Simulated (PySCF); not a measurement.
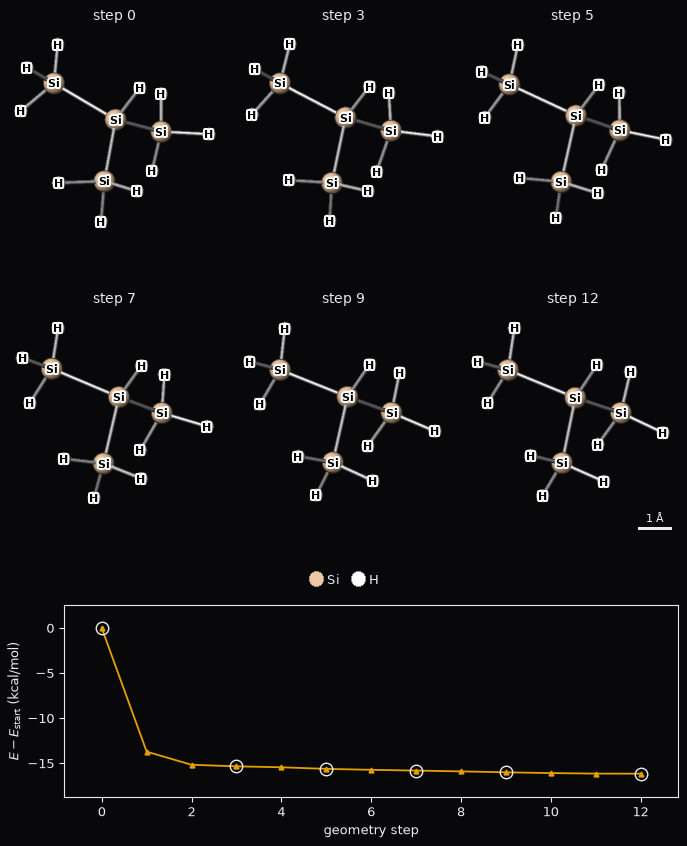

Frames of a relaxation of Si4H10, marked on the history of the run. Style: ball-and-stick. Shown from a free direction.

The start comes from GFN2-xTB. Its atoms were then displaced at random by about 0.03 Å.

All numbers below come from PySCF 2.14.0, density-fitted response routines, PBE0-D3(BJ)/def2-SVP geometry optimisation, gas phase. 

Describe the path.

An H atom moves most after the best rigid fit: 0.68 Å. By element the largest moves are H 0.68 Å, Si 0.18 Å. Some distances before and after: H–Si 1.630 → 1.496 Å, Si–Si 2.219 → 2.344 Å, Si–Si 2.261 → 2.345 Å, H–Si 1.411 → 1.496 Å. Among the angles between lasting bonds that change: Si–Si–H 117.8° → 108.6°, H–Si–H 100.4° → 108.7°, Si–Si–H 119.1° → 111.0°. Among other motions, groups turn about Si–Si by about 25°, Si–Si by about 25°. Over 12 geometry steps the energy falls by 16.1 kcal/mol. Cost: 69 s on 1 thread of Intel(R) Xeon(R) Platinum 8488C (shared host). From step 0 to 3: an H atom moves most (0.15 Å), energy −15.3 kcal/mol. From step 3 to 5: an H atom moves most (0.15 Å), energy −0.28 kcal/mol. From step 5 to 7: an H atom moves most (0.15 Å), energy −0.19 kcal/mol. From step 7 to 9: an H atom moves most (0.26 Å), energy −0.19 kcal/mol. From step 9 to 12: an H atom moves most (0.14 Å), energy −0.15 kcal/mol.

| step | E − E(0), kcal/mol |
| --- | --- |
| 0 | 0.00 |
| 1 | -13.70 |
| 2 | -15.16 |
| 3 | -15.33 |
| 4 | -15.43 |
| 5 | -15.61 |
| 6 | -15.71 |
| 7 | -15.80 |
| 8 | -15.89 |
| 9 | -15.99 |
| 10 | -16.08 |
| 11 | -16.13 |
| 12 | -16.14 |
